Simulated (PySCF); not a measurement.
**NMR shielding calculation, with input and output: C5H13OPSi**

- system: C5H13OPSi
- method: GIAO CAM-B3LYP/pcSseg-1 NMR shielding, non-relativistic, gas phase (PySCF 2.14.0)

The geometry comes from this level: PBE0-D3(BJ)/def2-SVP. Figures and captions count atoms from 1; the log counts them from 0 in places.

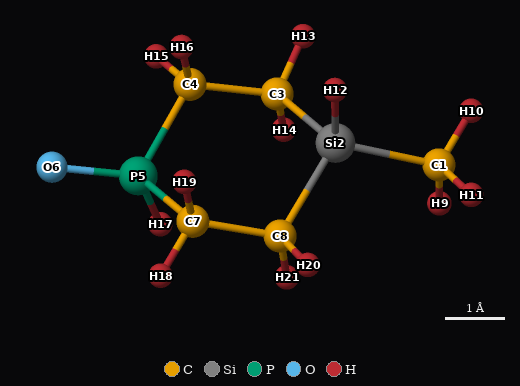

Fig. 1: The structure (ball-and-stick view, seen at a tilt; atoms are numbered from 1 in the order of the input).

Input:
```
{"job": {"kind": "nmr", "xc": "CAM-B3LYP", "basis": "pcSseg-1", "pop": false}, "charge": 0, "multiplicity": 1}
C     -3.410432    -0.391008     0.427159
Si    -1.731202    -0.193748    -0.385036
C     -0.757337     1.257597     0.341991
C      0.678361     1.336190    -0.185644
P      1.697171    -0.149359     0.121351
O      3.124705    -0.037236    -0.308570
C      0.780665    -1.538193    -0.631362
C     -0.651484    -1.726005    -0.121941
H     -3.300060    -0.548935     1.511583
H     -4.039149     0.499629     0.274403
H     -3.947864    -1.257203     0.010485
H     -1.882989     0.031538    -1.860986
H     -1.287012     2.203540     0.138750
H     -0.752933     1.147021     1.441565
H      1.243393     2.178153     0.249267
H      0.704079     1.484351    -1.279495
H      1.473567    -0.371839     1.521484
H      1.410564    -2.428539    -0.465116
H      0.806140    -1.346058    -1.718275
H     -1.113986    -2.600302    -0.609606
H     -0.642665    -1.953758     0.959427
```

The first line tells a small driver script what to run in PySCF; the rest is the geometry in Å.

Launch command:
```bash
OMP_NUM_THREADS=1 python <driver script> task.json out
```

Log:
```
coarse grid: 17824 points
cycle   1  E = -904.0193511871  dE =  1.111e+00  |g| = 9.824e-01  |ddm| = 4.073e+00
cycle   2  E = -903.6711410097  dE =  3.482e-01  |g| = 1.675e+00  |ddm| = 3.090e+00
cycle   3  E = -904.2101311348  dE = -5.390e-01  |g| = 1.534e-01  |ddm| = 2.260e+00
cycle   4  E = -904.2147053652  dE = -4.574e-03  |g| = 6.580e-02  |ddm| = 1.934e-01
cycle   5  E = -904.2157487132  dE = -1.043e-03  |g| = 5.493e-03  |ddm| = 5.414e-02
cycle   6  E = -904.2157550271  dE = -6.314e-06  |g| = 2.968e-03  |ddm| = 8.793e-03
final grid: 160936 points
cycle   7  E = -904.2857367893  dE = -2.458e-05  |g| = 5.254e-03  |ddm| = 1.752e-02
cycle   8  E = -904.2857343386  dE =  2.451e-06  |g| = 6.332e-03  |ddm| = 1.004e-02
cycle   9  E = -904.2857433842  dE = -9.046e-06  |g| = 1.019e-03  |ddm| = 6.188e-03
cycle  10  E = -904.2857435592  dE = -1.750e-07  |g| = 1.631e-04  |ddm| = 9.666e-04
cycle  11  E = -904.2857435647  dE = -5.536e-09  |g| = 4.350e-05  |ddm| = 2.062e-04
cycle  12  E = -904.2857435651  dE = -3.961e-10  |g| = 9.843e-06  |ddm| = 5.644e-05
```

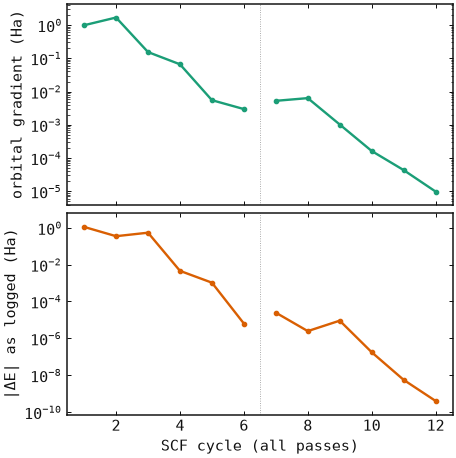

Fig. 2: Convergence of the self-consistent field: orbital gradient and size of the energy change against the SCF cycle. The dotted line marks the change from a coarse to the final integration grid. The first 6 cycles use a coarse grid, the final grid takes over at cycle 7, and the field converges after 12 cycles in all.

```
converged SCF energy = -904.2857435651

GIAO shielding tensors (ppm)
atom      isotropic    diamagn.    paramagn.     s11        s22        s33       span
  0 C      187.670     251.839     -64.169    186.288    186.655    190.066      3.779
  1 Si     359.361     881.360    -521.998    339.482    362.033    376.569     37.087
  2 C      175.075     254.179     -79.104    168.458    173.952    182.815     14.357
  3 C      153.880     255.911    -102.031    138.005    152.829    170.808     32.803
  4 P      295.357     963.703    -668.346    208.812    214.800    462.460    253.648
  5 O      230.729     390.692    -159.963    128.232    269.061    294.893    166.661
  6 C      153.835     256.067    -102.231    137.771    152.817    170.918     33.148
  7 C      174.950     254.291     -79.341    168.043    173.982    182.824     14.781
  8 H       31.454      30.310       1.144     26.982     29.653     37.728     10.746
  9 H       31.186      28.167       3.019     26.514     28.441     38.602     12.088
 10 H       31.195      27.806       3.390     26.501     28.558     38.527     12.025
 11 H       27.364      30.584      -3.219     24.496     25.673     31.924      7.428
 12 H       30.472      30.922      -0.450     24.884     28.851     37.679     12.795
 13 H       30.937      33.172      -2.235     27.089     29.829     35.892      8.803
 14 H       29.321      30.697      -1.376     24.209     27.877     35.877     11.668
 15 H       29.798      32.665      -2.867     27.080     28.418     33.897      6.817
 16 H       24.677      30.372      -5.695     21.292     24.727     28.013      6.721
 17 H       29.324      30.016      -0.692     24.210     27.899     35.863     11.653
 18 H       29.797      32.423      -2.626     27.082     28.426     33.883      6.801
 19 H       30.482      30.275       0.208     24.891     28.881     37.675     12.784
 20 H       30.932      32.880      -1.948     27.085     29.857     35.853      8.768
```

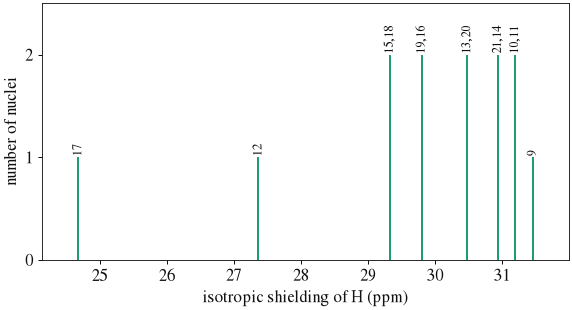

Fig. 3: Isotropic shieldings of the hydrogen nuclei in this fixed geometry, labelled by atom number; shielding grows to the right, so chemical shift grows to the left. The least shielded is H17 (24.7 ppm), the most shielded H9 (31.5 ppm).

Results in brief:

| quantity | value |
| --- | --- |
| outcome | converged |
| total energy | −904.285744 hartree |
| HOMO | −8.75 eV |
| LUMO | 1.68 eV |
| dipole moment | 5.00 D |
| isotropic shielding, C | 153.8 to 187.7 ppm |
| isotropic shielding, Si | 359.4 ppm |
| isotropic shielding, P | 295.4 ppm |
| isotropic shielding, O | 230.7 ppm |
| isotropic shielding, H | 24.7 to 31.5 ppm |
| hardware | 1 CPU thread, shared host |
| wall time | 98 s |
| peak memory | 1.2 GiB |

Hardware used: one thread of Arm Neoverse N1. The machine was shared with other jobs.
